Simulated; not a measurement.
**CsGa: structure types compared**

Which of 2 starting structures gives the lowest energy for CsGa? Each is relaxed alike.

Computed with an electronic-structure code (DFT PBE, scalar-relativistic, plane waves, PAW, unless a step's input says otherwise).

1 further run of the same task is left out (it didn't finish).

### Step 1. Starting point

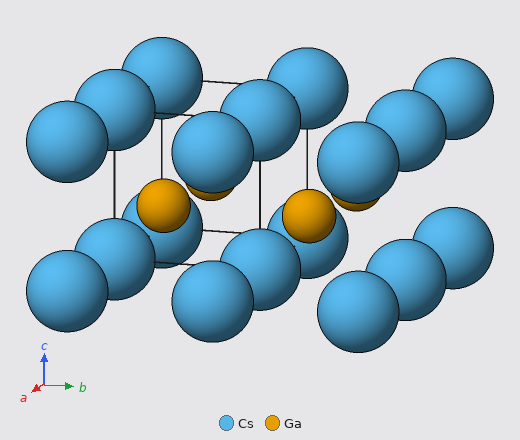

The starting structure, seen slightly off an axis (caesium blue, gallium amber). 2×2×1 cells are drawn. Atoms on the faces are drawn again on the opposite ones.

Structure file:

```xyz
2
Lattice="4.0150 0.0000 0.0000 0.0000 4.0150 0.0000 0.0000 0.0000 4.0150" Properties=species:S:1:pos:R:3 pbc="T T T"
Cs    0.0000    0.0000    0.0000
Ga    2.0075    2.0075    2.0075
```

This is candidate A: caesium chloride type (Pm-3m, No. 221).

### Step 2. Probe: one point at the start (candidate A)

Contents of input.yaml:

```yaml
crystal:
  lattice:
    - [4.0150241084, 0.0, 0.0]
    - [0.0, 4.0150241084, 0.0]
    - [0.0, 0.0, 4.0150241084]
  atoms:
    - { symbol: Cs, position: [0.0, 0.0, 0.0] }
    - { symbol: Ga, position: [0.5, 0.5, 0.5] }
basis:
  ecutwfc: 420
kpoints:
  mp_grid: { grid: [4, 4, 4] }
hamiltonian:
  xc: pbe
scf:
  occupations: { method: gaussian, width: 0.1 }
  lower_state_search: "off"
output:
  forces: true
  stress: true
  eigenvalues: true
```

Run with:

```
$ dft run input.yaml --threads 1 --pin off --max-ram 2560MiB --backend cpu --events-out ev --progress --plain --runs-dir out
```

What it wrote, shortened:

```text
[...]
SCF converged after 6 iterations
Free energy (F): -9452.825066 eV
[...]
E sigma→0 (E₀):  -9452.821567 eV
Entropy (-TS):   -0.006999 eV (-3.499 meV/atom)
Fermi energy:    7.775796 eV
[...]
--- Forces (eV/Å), atoms counted from 1 ---
  atom   1  Cs    -0.00000000     0.00000000    -0.00000000
  atom   2  Ga     0.00000000    -0.00000000     0.00000000
[...]
--- Stress (GPa, compression-positive) ---
        4.536572       0.000000       0.000000
        0.000000       4.536572       0.000000
        0.000000       0.000000       4.536572
  P = ⅓ Tr σ = 4.5366 GPa (45.366 kbar)
--- Band table (eV; the first three rows and the last of 10) ---
  k-point 0: bands = ["-14.5045", "-7.1628", "-7.1628", "-7.1513", "-7.1513", "-7.1513", "-0.9705", "-0.9705", "-0.9705", "1.3234", "9.5265", "9.5265", "10.8750", "10.8750", "10.8750"]
[...]
```

Run time: 0.99 s. Hardware: 1 thread of Intel Xeon Platinum 8488C (Sapphire Rapids), shared host; peak memory 0.33 GiB.

The probe gives pressure 4.5 GPa, largest force 0.00 eV/Å, gap on this mesh none (metal). Stress or forces are large, so a loose relaxation on a coarse mesh comes first.

### Step 3. A loose first relaxation (candidate A)

input.yaml, as its differences from that of step 2:

```diff
@@ -21 +21,6 @@
   eigenvalues: true
+relax:
+  adjacent_minimum: "off"
+  f_tol: 0.04
+  max_steps: 70
+  cell: { stress_tol: 0.4 }
```

Run with:

```
$ dft run input.yaml --threads 1 --pin off --max-ram 2560MiB --backend cpu --events-out ev --progress --plain --runs-dir out
```

What it wrote:

```text
Warning: RAYON_NUM_THREADS=1 ignored (pool sized by the plan → 1); use --threads N
Engine: dft, x86_64-unknown-linux-gnu
Pseudopotentials: kind: paw
Pseudopotential: Cs, paw, valence charge 9, recommended cutoff 420 eV (normal), Cs.paw
Pseudopotential: Ga, paw, valence charge 13, recommended cutoff 420 eV (normal), Ga.paw
Functional definition: PBE
  parameter kappa = 0.804
  parameter beta = 0.06672455060314922
  exchange = pbe_x(kappa = kappa, mu = beta*pi^2/3)
  correlation = pbe_c(beta = beta)
Crystal: 2 atoms, lattice volume = 64.724 Å³
Basis set: ecut = 420 eV, 1309 PW (Γ), exchange–correlation on 54×54×54 points (8 copies of the dense FFT grid, shifted against one another)
Bands: 15, of which v1, the nominal top of the filled ones, is band 11 counted from 1 (10 counted from 0)
Symmetry: 48 space group operations
Space group: Pm-3m (ITA 221), of the structure as read, at distance tolerance 4.0e-5 Å
k-points: 10 of 64
Non-local potential: Cs, projectors of the file, l = 0: 3, l = 1: 2, l = 2: 2, l = 3: 2
Non-local potential: Ga, projectors of the file, l = 0: 2, l = 1: 2, l = 2: 3, l = 3: 1
PAW form: soft (Blöchl's): semilocal exchange-correlation on the pseudo side does not see the compensation charge
PAW one-centre angular grid: Cs, 194 points (default); XC on 64 Gauss nodes
PAW one-centre angular grid: Ga, 590 points (default); XC on 64 Gauss nodes
Initial density: superposition of atomic densities (neutral atoms: chi_scale 0, normalization atom), corrected by the library's trained network
Initial wavefunctions: pseudopotential atomic-orbital guess
Functional: x = pbe(κ = 0.804, μ = 0.2195149727645171), c = pbe(β = 0.06672455060314922)
SCF iter   1: F=—  HF=-9452.824873 eV  |F-HF|=—  |Δ(HF+E_count)|=         —  Δρ=1.38e-3  dr2=1.69e-3  ethr=1.77e-3  ⟨swp⟩=5.7  Hψ=824  notcnv=0
preconditioner: auto → Resta (q_TF=auto, 2.279 Å⁻¹)  ε∞=3.3  [insulator: Δε(μ)=0.238 eV  Ē_g=13.705 eV  σ=0.100 eV  W_gap=0.82  n_scr=18 (ndim 8)  ℏωp=20.6 eV  f_vac=0.000  D(μ)=1.40/eV (n_scr^D=6)  ε∞_Penn≈3.3]
SCF iter   2: F=—  HF=-9452.824991 eV  |F-HF|=—  |Δ(HF+E_count)|=   1.18e-4  Δρ=8.98e-4  dr2=7.40e-4  ethr=7.67e-6  ⟨swp⟩=2.1  Hψ=328  notcnv=0
SCF iter   3: F=—  HF=-9452.825079 eV  |F-HF|=—  |Δ(HF+E_count)|=   8.85e-5  Δρ=5.10e-4  dr2=1.23e-4  ethr=3.37e-6  ⟨swp⟩=2.0  Hψ=248  notcnv=0
SCF iter   4: F=—  HF=-9452.825072 eV  |F-HF|=—  |Δ(HF+E_count)|=   7.34e-6  Δρ=1.07e-4  dr2=1.06e-5  ethr=5.60e-7  ⟨swp⟩=2.3  Hψ=264  notcnv=0
SCF iter   5: F=—  HF=-9452.825068 eV  |F-HF|=—  |Δ(HF+E_count)|=   4.00e-6  Δρ=6.83e-5  dr2=3.63e-6  ethr=4.84e-8  ⟨swp⟩=2.4  Hψ=249  notcnv=0
SCF iter   6: F=-9452.825066 eV  HF=-9452.825066 eV  |F-HF|=9.31e-9  |Δ(HF+E_count)|=   1.48e-6  Δρ=7.31e-6  dr2=2.20e-8  ethr=4.55e-10  ⟨swp⟩=4.5  Hψ=797  notcnv=0
SCF 1 converged in 6 iterations: F = -9452.825066 eV  dr2 = 2.20e-8
relax step   1: F+E_penalty+E_count = -9452.82506648 eV  Δ(F+E_penalty+E_count) = +0.000e0 eV  max|allowed force component| = 3.484e-30 eV/Å  Δτ_max = 0.0000 Å  P = +4.537 GPa  Ω = 64.724 Å³  (6 SCF iters, dr2 threshold 1.00e-7 eV, accepted)
Crystal: 2 atoms, lattice volume = 72.295 Å³
Basis set: ecut = 420 eV, 1365 PW (Γ), exchange–correlation on 54×54×54 points (8 copies of the dense FFT grid, shifted against one another)
Initial density: handed on by an earlier stage of this run
Initial wavefunctions: those handed on with the density
iter 1 solved again at ethr=3.85e-5 eV; its pass at ethr=3.10e-3 eV (dr2=8.47e-3 eV) is discarded
SCF iter   1: F=—  HF=-9452.979037 eV  |F-HF|=—  |Δ(HF+E_count)|=         —  Δρ=2.90e-3  dr2=8.52e-3  ethr=3.85e-5  ⟨swp⟩=1.4  Hψ=1159  notcnv=0
preconditioner: auto → Resta (q_TF=auto, 2.238 Å⁻¹)  ε∞=3.0  [insulator: Δε(μ)=0.125 eV  Ē_g=13.689 eV  σ=0.100 eV  W_gap=0.62  n_scr=18 (ndim 8)  ℏωp=19.5 eV  f_vac=0.000  D(μ)=2.87/eV (n_scr^D=26)  ε∞_Penn≈3.0]
SCF iter   2: F=—  HF=-9452.976087 eV  |F-HF|=—  |Δ(HF+E_count)|=   2.95e-3  Δρ=1.22e-3  dr2=1.65e-3  ethr=3.85e-5  ⟨swp⟩=2.0  Hψ=236  notcnv=0
SCF iter   3: F=—  HF=-9452.975409 eV  |F-HF|=—  |Δ(HF+E_count)|=   6.78e-4  Δρ=5.47e-4  dr2=3.12e-4  ethr=7.48e-6  ⟨swp⟩=2.7  Hψ=280  notcnv=0
SCF iter   4: F=—  HF=-9452.975287 eV  |F-HF|=—  |Δ(HF+E_count)|=   1.22e-4  Δρ=1.81e-4  dr2=1.41e-5  ethr=1.42e-6  ⟨swp⟩=2.0  Hψ=252  notcnv=0
SCF iter   5: F=—  HF=-9452.975273 eV  |F-HF|=—  |Δ(HF+E_count)|=   1.43e-5  Δρ=2.08e-5  dr2=3.36e-7  ethr=6.40e-8  ⟨swp⟩=2.2  Hψ=261  notcnv=0
SCF iter   6: F=-9452.975273 eV  HF=-9452.975273 eV  |F-HF|=1.38e-8  |Δ(HF+E_count)|=   1.67e-7  Δρ=4.92e-6  dr2=1.54e-8  ethr=9.09e-10  ⟨swp⟩=6.1  Hψ=785  notcnv=0
SCF 2 converged in 6 iterations: F = -9452.975273 eV  dr2 = 1.54e-8
relax step   2: F+E_penalty+E_count = -9452.97527288 eV  Δ(F+E_penalty+E_count) = -1.502e-1 eV  max|allowed force component| = 2.728e-30 eV/Å  Δτ_max = 0.0000 Å  P = +2.124 GPa  Ω = 72.295 Å³  energy of the carried Pulay correction = -5.383e-4 eV  (6 SCF iters, dr2 threshold 2.00e-7 eV, accepted)
Crystal: 2 atoms, lattice volume = 80.567 Å³
Basis set: ecut = 420 eV, 1575 PW (Γ), exchange–correlation on 54×54×54 points (8 copies of the dense FFT grid, shifted against one another)
iter 1 solved again at ethr=4.00e-5 eV; its pass at ethr=3.10e-3 eV (dr2=8.81e-3 eV) is discarded
SCF iter   1: F=—  HF=-9453.052091 eV  |F-HF|=—  |Δ(HF+E_count)|=         —  Δρ=2.69e-3  dr2=8.66e-3  ethr=4.00e-5  ⟨swp⟩=1.9  Hψ=1240  notcnv=0
preconditioner: auto → Resta (q_TF=auto, 2.198 Å⁻¹)  ε∞=2.9  [insulator: Δε(μ)=0.408 eV  Ē_g=13.508 eV  σ=0.100 eV  W_gap=0.55  n_scr=18 (ndim 8)  ℏωp=18.5 eV  f_vac=0.000  D(μ)=3.81/eV (n_scr^D=32)  ε∞_Penn≈2.9]
SCF iter   2: F=—  HF=-9453.049492 eV  |F-HF|=—  |Δ(HF+E_count)|=   2.60e-3  Δρ=1.22e-3  dr2=1.71e-3  ethr=3.94e-5  ⟨swp⟩=2.0  Hψ=234  notcnv=0
SCF iter   3: F=—  HF=-9453.049026 eV  |F-HF|=—  |Δ(HF+E_count)|=   4.67e-4  Δρ=5.02e-4  dr2=2.73e-4  ethr=7.77e-6  ⟨swp⟩=2.1  Hψ=251  notcnv=0
SCF iter   4: F=—  HF=-9453.048947 eV  |F-HF|=—  |Δ(HF+E_count)|=   7.85e-5  Δρ=1.56e-4  dr2=1.69e-5  ethr=1.24e-6  ⟨swp⟩=2.0  Hψ=256  notcnv=0
SCF iter   5: F=—  HF=-9453.048951 eV  |F-HF|=—  |Δ(HF+E_count)|=   3.80e-6  Δρ=2.84e-5  dr2=7.72e-7  ethr=7.70e-8  ⟨swp⟩=2.2  Hψ=219  notcnv=0
SCF iter   6: F=-9453.048951 eV  HF=-9453.048951 eV  |F-HF|=2.28e-8  |Δ(HF+E_count)|=   1.60e-7  Δρ=6.19e-6  dr2=3.84e-8  ethr=9.09e-10  ⟨swp⟩=7.7  Hψ=878  notcnv=0
SCF 3 converged in 6 iterations: F = -9453.048951 eV  dr2 = 3.84e-8
relax step   3: F+E_penalty+E_count = -9453.04895131 eV  Δ(F+E_penalty+E_count) = -7.368e-2 eV  max|allowed force component| = 2.703e-30 eV/Å  Δτ_max = 0.0000 Å  P = +0.857 GPa  Ω = 80.567 Å³  energy of the carried Pulay correction = -1.063e-3 eV  (6 SCF iters, dr2 threshold 2.00e-7 eV, accepted)
Crystal: 2 atoms, lattice volume = 87.319 Å³
Basis set: ecut = 420 eV, 1743 PW (Γ), exchange–correlation on 54×54×54 points (8 copies of the dense FFT grid, shifted against one another)
iter 1 solved again at ethr=2.11e-5 eV; its pass at ethr=3.10e-3 eV (dr2=4.65e-3 eV) is discarded
SCF iter   1: F=—  HF=-9453.067597 eV  |F-HF|=—  |Δ(HF+E_count)|=         —  Δρ=1.74e-3  dr2=4.25e-3  ethr=2.11e-5  ⟨swp⟩=2.0  Hψ=1221  notcnv=0
preconditioner: auto → Resta (q_TF=auto, 2.168 Å⁻¹)  ε∞=2.7  [insulator: Δε(μ)=0.160 eV  Ē_g=13.466 eV  σ=0.100 eV  W_gap=0.61  n_scr=18 (ndim 8)  ℏωp=17.8 eV  f_vac=0.000  D(μ)=2.41/eV (n_scr^D=18)  ε∞_Penn≈2.7]
SCF iter   2: F=—  HF=-9453.066219 eV  |F-HF|=—  |Δ(HF+E_count)|=   1.38e-3  Δρ=7.48e-4  dr2=8.09e-4  ethr=1.93e-5  ⟨swp⟩=2.9  Hψ=229  notcnv=0
SCF iter   3: F=—  HF=-9453.065893 eV  |F-HF|=—  |Δ(HF+E_count)|=   3.26e-4  Δρ=2.70e-4  dr2=7.64e-5  ethr=3.68e-6  ⟨swp⟩=2.0  Hψ=251  notcnv=0
SCF iter   4: F=—  HF=-9453.065863 eV  |F-HF|=—  |Δ(HF+E_count)|=   2.98e-5  Δρ=8.27e-5  dr2=4.76e-6  ethr=3.47e-7  ⟨swp⟩=2.4  Hψ=280  notcnv=0
SCF iter   5: F=—  HF=-9453.065868 eV  |F-HF|=—  |Δ(HF+E_count)|=   5.21e-6  Δρ=1.41e-5  dr2=2.03e-7  ethr=9.09e-10  ⟨swp⟩=6.5  Hψ=1024  notcnv=0
SCF iter   6: F=-9453.065868 eV  HF=-9453.065868 eV  |F-HF|=1.84e-10  |Δ(HF+E_count)|=   9.42e-8  Δρ=3.90e-6  dr2=1.28e-8  ethr=9.09e-10  ⟨swp⟩=5.8  Hψ=691  notcnv=0
SCF 4 converged in 6 iterations: F = -9453.065868 eV  dr2 = 1.28e-8
relax step   4: F+E_penalty+E_count = -9453.06586808 eV  Δ(F+E_penalty+E_count) = -1.692e-2 eV  max|allowed force component| = 3.681e-30 eV/Å  Δτ_max = 0.0000 Å  P = -0.044 GPa  Ω = 87.319 Å³  energy of the carried Pulay correction = -1.449e-3 eV  (6 SCF iters, dr2 threshold 2.00e-7 eV, accepted)
Basis set: ecut = 420 eV, 1743 PW (Γ), exchange–correlation on 60×60×60 points (8 copies of the dense FFT grid, shifted against one another)
Initial wavefunctions: pseudopotential atomic-orbital guess (no wavefunctions were taken with the density)
iter 1 solved again at ethr=1.29e-6 eV; its pass at ethr=3.10e-3 eV (dr2=2.83e-4 eV) is discarded
SCF iter   1: F=—  HF=-9453.034109 eV  |F-HF|=—  |Δ(HF+E_count)|=         —  Δρ=1.82e-3  dr2=1.00e-4  ethr=1.29e-6  ⟨swp⟩=2.5  Hψ=1182  notcnv=0
preconditioner: auto → Resta (q_TF=auto, 2.168 Å⁻¹)  ε∞=2.8  [insulator: Δε(μ)=0.158 eV  Ē_g=13.392 eV  σ=0.100 eV  W_gap=0.60  n_scr=18 (ndim 8)  ℏωp=17.8 eV  f_vac=0.000  D(μ)=2.42/eV (n_scr^D=18)  ε∞_Penn≈2.8]
SCF iter   2: F=—  HF=-9453.063700 eV  |F-HF|=—  |Δ(HF+E_count)|=   2.96e-2  Δρ=9.65e-4  dr2=6.28e-5  ethr=4.57e-7  ⟨swp⟩=2.0  Hψ=254  notcnv=0
SCF iter   3: F=—  HF=-9453.071236 eV  |F-HF|=—  |Δ(HF+E_count)|=   7.54e-3  Δρ=4.48e-4  dr2=9.42e-6  ethr=2.85e-7  ⟨swp⟩=2.0  Hψ=251  notcnv=0
SCF iter   4: F=—  HF=-9453.073380 eV  |F-HF|=—  |Δ(HF+E_count)|=   2.14e-3  Δρ=1.23e-5  dr2=1.06e-7  ethr=4.28e-8  ⟨swp⟩=2.1  Hψ=243  notcnv=0
SCF iter   5: F=—  HF=-9453.073377 eV  |F-HF|=—  |Δ(HF+E_count)|=   2.55e-6  Δρ=5.00e-6  dr2=2.29e-8  ethr=4.83e-10  ⟨swp⟩=2.0  Hψ=251  notcnv=0
SCF iter   6: F=—  HF=-9453.073377 eV  |F-HF|=—  |Δ(HF+E_count)|=   7.74e-8  Δρ=2.07e-6  dr2=3.08e-9  ethr=1.04e-10  ⟨swp⟩=2.0  Hψ=245  notcnv=0
SCF iter   7: F=-9453.073377 eV  HF=-9453.073377 eV  |F-HF|=1.95e-10  |Δ(HF+E_count)|=   3.14e-8  Δρ=3.46e-7  dr2=1.94e-10  ethr=5.82e-12  ⟨swp⟩=4.2  Hψ=539  notcnv=0
SCF 5 converged in 7 iterations: F = -9453.073377 eV  dr2 = 1.94e-10
relax step   5: F+E_penalty+E_count = -9453.07337717 eV  Δ(F+E_penalty+E_count) = -7.509e-3 eV  max|allowed force component| = 3.747e-30 eV/Å  Δτ_max = 0.0000 Å  P = +0.169 GPa  Ω = 87.319 Å³  stress off target by 1.69e-1 GPa  SCF on the basis re-selected at this cell (its energy is not comparable with the rows above)  (7 SCF iters)
basis re-selected at this cell: Δ(F+E_penalty+E_count) = -7.509e-3 eV, ΔP = +0.212 GPa vs the last step (what re-selecting the basis moved, of the pressure what is left beyond the Pulay correction that the steps carried, after the strain that the cell walked since its last selection, with what the two solves' SCF thresholds leave and, on support functions, any second-order correction that the steps lacked; it is no measure of the basis error at this ecutwfc). The dense FFT grid was sized anew with the basis: this SCF ran on 30×30×30 points, the steps before it on 27×27×27, so part of this shift can come from that change (see relax.cell in the input reference). This SCF's stress stands 1.69e-1 GPa from its target on what of the cell is left free (relax.cell.stress_tol is 4.00e-1 GPa) and its largest allowed force component is 3.75e-30 eV/Å (relax.f_tol is 4.00e-2 eV/Å): within both
SCF converged after 7 iterations
Free energy (F): -9453.073377 eV
Harris-Foulkes:  -9453.073377 eV  (|F-HF|=1.95e-10)
Internal energy: -9453.061477 eV  (E = F + TS)
E sigma→0 (E₀):  -9453.067427 eV
Entropy (-TS):   -0.011900 eV (-5.950 meV/atom)
Fermi energy:    5.204527 eV
--- Per-component energies (eV) ---
  E_band       = -148.874530
  E_kinetic    = 255.324785
  E_local      = -2572.362285  (includes V_loc(G=0)·N_el)
  E_nonlocal   = 450.745883
  E_hartree    = 1161.319527
  E_xc         = -242.359011
  E_vxc        = -182.612149  (∫ρ·V_xc dr)
  E_paw        = -7050.048337  (= ΣΔE_a)
  E_vpaw       = -422.610199  (= ΣTr[D̂ρ^β])
  E_aug_tail   = -0.000110  (compensation charges beyond the density's cutoff)
  E_ewald      = -1455.681928
  E_smearing   = -0.011900  (= −TS)
  E_closure    = 0.000000  (closes the sum)
  Σ components = -9453.073377   (vs F -9453.073377, Δ=0.00e0)
--- Forces (eV/Å), atoms counted from 1 ---
  atom   1  Cs     0.00000000     0.00000000    -0.00000000
  atom   2  Ga    -0.00000000     0.00000000    -0.00000000
  max |Σ_I F_I| component: 7.23e-30 eV/Å
--- Stress (GPa, compression-positive) ---
        0.168779       0.000000       0.000000
        0.000000       0.168779      -0.000000
        0.000000      -0.000000       0.168779
  P = ⅓ Tr σ = 0.1688 GPa (1.688 kbar)
--- Band table (eV; the first three rows and the last of 10) ---
  k-point 0: bands = ["-17.2316", "-9.9209", "-9.9209", "-9.9191", "-9.9191", "-9.9191", "-3.9022", "-3.9022", "-3.9022", "-0.9491", "7.1520", "7.1520", "7.3579", "7.3579", "7.3579"]
  k-point 1: bands = ["-17.2144", "-9.9207", "-9.9206", "-9.9206", "-9.9190", "-9.9175", "-4.2742", "-3.8673", "-3.8673", "-0.4412", "5.0670", "7.0204", "7.0204", "7.5017", "8.8454"]
  k-point 2: bands = ["-17.1971", "-9.9220", "-9.9220", "-9.9205", "-9.9189", "-9.9141", "-4.5821", "-3.8319", "-3.8319", "0.1244", "3.8319", "6.7051", "6.7051", "8.0595", "10.3085"]
  k-point 9: bands = ["-17.1337", "-9.9253", "-9.9253", "-9.9253", "-9.9099", "-9.9099", "-4.2477", "-4.2477", "-4.2477", "0.4402", "4.3965", "4.3965", "4.3965", "10.9271", "10.9271"]
--- Relaxed structure (4 steps of the walk, 4 accepted, 1 SCFs on fresh bases) ---
  F+E_penalty+E_count = -9453.07337717 eV   max|allowed force component| = 3.747e-30 eV/Å   (the final SCF, on the basis selected at the relaxed cell)
  cell:  # Å, volume = 87.3193 Å³
    - [4.436462430821031, -1.5086451231033349e-33, 6.4197664812907865e-34]
    - [-4.590133034122912e-33, 4.436462430821031, -7.703719777548943e-34]
    - [6.4197664812907865e-34, -7.703719777548943e-34, 4.436462430821031]
  atoms:
    - { symbol: Cs, position: [2.558297557561927e-34, 2.998004950244565e-36, -1.1992019801089143e-35] }
    - { symbol: Ga, position: [0.5, 0.5, 0.5] }
```

It took 4.8 s on 1 thread of Intel Xeon Platinum 8488C (Sapphire Rapids), shared host; peak memory 0.37 GiB.

Relaxation path:

```csv
step,energy from step 1 (eV/cell),largest force component (eV/Å),pressure (GPa),volume (Å³)
1,0.0000,0.0000,4.54,64.72
2,-0.1502,0.0000,2.12,72.29
3,-0.2239,0.0000,0.86,80.57
4,-0.2408,0.0000,-0.04,87.32
5,-0.2483,0.0000,0.17,87.32
```

Step 1 is the start. Step 5 repeats the geometry before it on a plane-wave basis chosen anew for that cell, so its energy need not be comparable with the rows above.

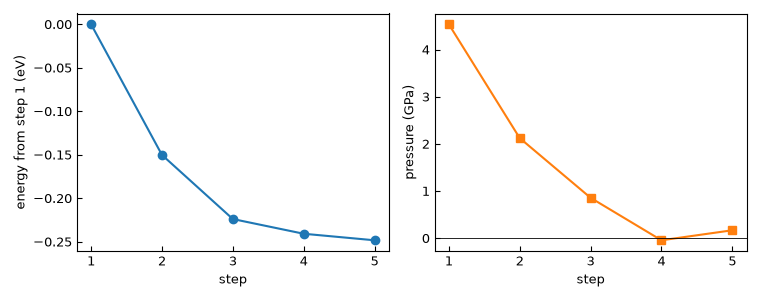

Energy and pressure along the relaxation.

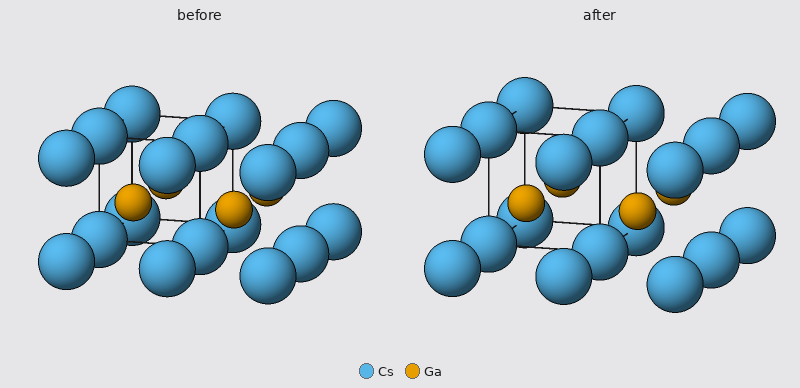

Before and after, at one scale.

|  | before | after | change |
| --- | --- | --- | --- |
| a (Å) | 4.015 | 4.436 | +10.5 % |
| b (Å) | 4.015 | 4.436 | +10.5 % |
| c (Å) | 4.015 | 4.436 | +10.5 % |
| volume (Å³/atom) | 32.36 | 43.66 | +34.9 % |
| shortest distance (Å) | 3.477 | 3.842 | +10.5 % |
| space group (0.01 Å) | Pm-3m | Pm-3m | same |

The run keeps the 48 symmetry operations of the start, so it could not have lowered the symmetry.

### Step 4. Full relaxation (candidate A)

Contents of input.yaml:

```yaml
crystal:
  lattice:
    - [4.4364624308, 0.0, 0.0]
    - [0.0, 4.4364624308, 0.0]
    - [0.0, 0.0, 4.4364624308]
  atoms:
    - { symbol: Cs, position: [0.0, 0.0, 0.0] }
    - { symbol: Ga, position: [0.5, 0.5, 0.5] }
basis:
  ecutwfc: 420
kpoints:
  mp_grid: { grid: [12, 12, 12] }
hamiltonian:
  xc: pbe
scf:
  occupations: { method: gaussian, width: 0.1 }
output:
  forces: true
  stress: true
  eigenvalues: true
relax:
  adjacent_minimum: "off"
  f_tol: 0.01
  max_steps: 80
  cell: { stress_tol: 0.05 }
```

Run with:

```
$ dft run input.yaml --threads 1 --pin off --max-ram 2560MiB --backend cpu --events-out ev --progress --plain --runs-dir out
```

What it wrote, shortened:

```text
Warning: RAYON_NUM_THREADS=1 ignored (pool sized by the plan → 1); use --threads N
[...]
[... 4 set-up lines as earlier in the session ...]
[...]
Crystal: 2 atoms, lattice volume = 87.319 Å³
[...]
--- Relaxed structure (1 steps of the walk, 1 accepted, 1 SCFs on fresh bases) ---
  F+E_penalty+E_count = -9453.10600857 eV   max|allowed force component| = 1.026e-29 eV/Å   (the final SCF, on the basis selected at the relaxed cell)
  cell:  # Å, volume = 87.3193 Å³
    - [4.4364624308, 0.0, 0.0]
    - [0.0, 4.4364624308, 0.0]
    - [0.0, 0.0, 4.4364624308]
  atoms:
    - { symbol: Cs, position: [0.0, 0.0, 0.0] }
    - { symbol: Ga, position: [0.5, 0.5, 0.5] }
```

It took 14 s on 1 thread of Intel Xeon Platinum 8488C (Sapphire Rapids), shared host; peak memory 0.46 GiB.

Relaxation path:

```
step  energy from step 1 (eV/cell)  largest force component (eV/Å)  pressure (GPa)  volume (Å³)
   1                        0.0000                          0.0000            0.04        87.32
   2                        0.0000                          0.0000            0.04        87.32
```

Step 1 is the start. Step 2 repeats the geometry before it on a plane-wave basis chosen anew for that cell, so its energy need not be comparable with the rows above.

|  | before | after | change |
| --- | --- | --- | --- |
| a (Å) | 4.436 | 4.436 | 0.0 % |
| b (Å) | 4.436 | 4.436 | 0.0 % |
| c (Å) | 4.436 | 4.436 | 0.0 % |
| volume (Å³/atom) | 43.66 | 43.66 | 0.0 % |
| shortest distance (Å) | 3.842 | 3.842 | 0.0 % |
| space group (0.01 Å) | Pm-3m | Pm-3m | same |

The run keeps the 48 symmetry operations of the start, so it could not have lowered the symmetry.

[end of part 1 of 4]
